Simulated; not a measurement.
System: PdS$_{2}$ (slab).

Input file:

```
crystal:
  lattice:
    - [3.5116056607, 0.0, 0.0]
    - [-1.7558028304, 3.0411397103, 0.0]
    - [0.0, 0.0, 22.5312377088]
  atoms:
    - { symbol: Pd, position: [0.0, 0.0, 0.2555478532] }
    - { symbol: S, position: [0.3333333333, 0.6666666667, 0.31137299] }
    - { symbol: S, position: [0.6666666667, 0.3333333333, 0.1997227164] }
    - { symbol: Pd, position: [-0.1666666667, 0.6666666667, 0.513217624] }
    - { symbol: S, position: [0.1666666667, 1.3333333333, 0.5690427607] }
    - { symbol: S, position: [0.5, 1.0, 0.4573924872] }
basis:
  ecutwfc: 420
kpoints:
  mp_grid: { grid: [9, 9, 1] }
hamiltonian:
  xc: pbe
  dispersion: d3bj
scf:
  occupations: { method: gaussian, width: 0.05 }
output:
  forces: true
  eigenvalues: true
  write_density: true
  write_potential: true
  elf: true
  volumetric_format: npy
efield:
  axis: 3
  dipole_correction: true
  ramp_width: 0.04
```

Launched as:

```sh
dft run input.yaml --threads 1 --pin off --max-ram 3072MiB --backend cpu --events-out ev --progress --plain --runs-dir out
```

Method: DFT PBE+D3(BJ), scalar-relativistic, plane waves, PAW.

**What can the converged valence pseudo-density and electron localisation function tell about the bonding?**

Pd–S (2.39 Å): the density is about 0.59 e/Å³ at the midpoint; the ELF peaks at about 0.85 in the valence shell of S, 0.8 Å from its nucleus, and is about 0.45 at the midpoint.

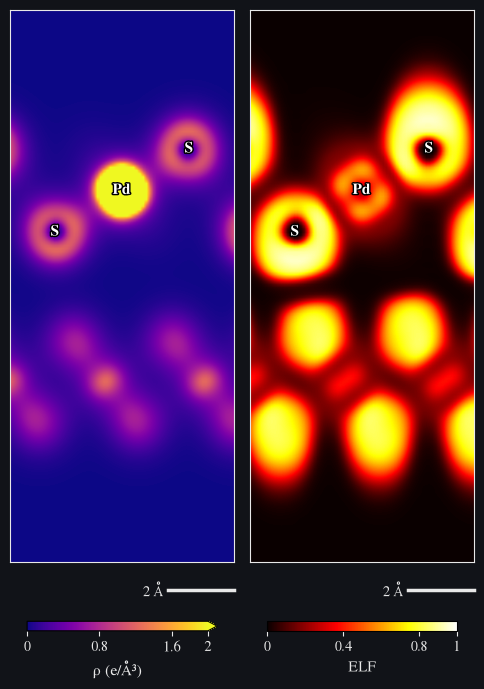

Computed valence pseudo-density and electron localisation function on the (110) plane of the calculation cell, a cut from vacuum to vacuum, in this order. Atoms just off the plane (Pd, 0.9 Å away and S, 0.9 Å away) can leave unmarked features too.

The density is the valence pseudo-density of a PAW calculation; it isn't the true density close to the nuclei.

The PBE+D3(BJ) single point behind this (6 atoms in its input) needed 10 s of wall time on one thread of AMD EPYC 9R45 (Zen 5), with a peak memory of 0.54 GiB. The host was shared, so the time is rough. The program was a development build.
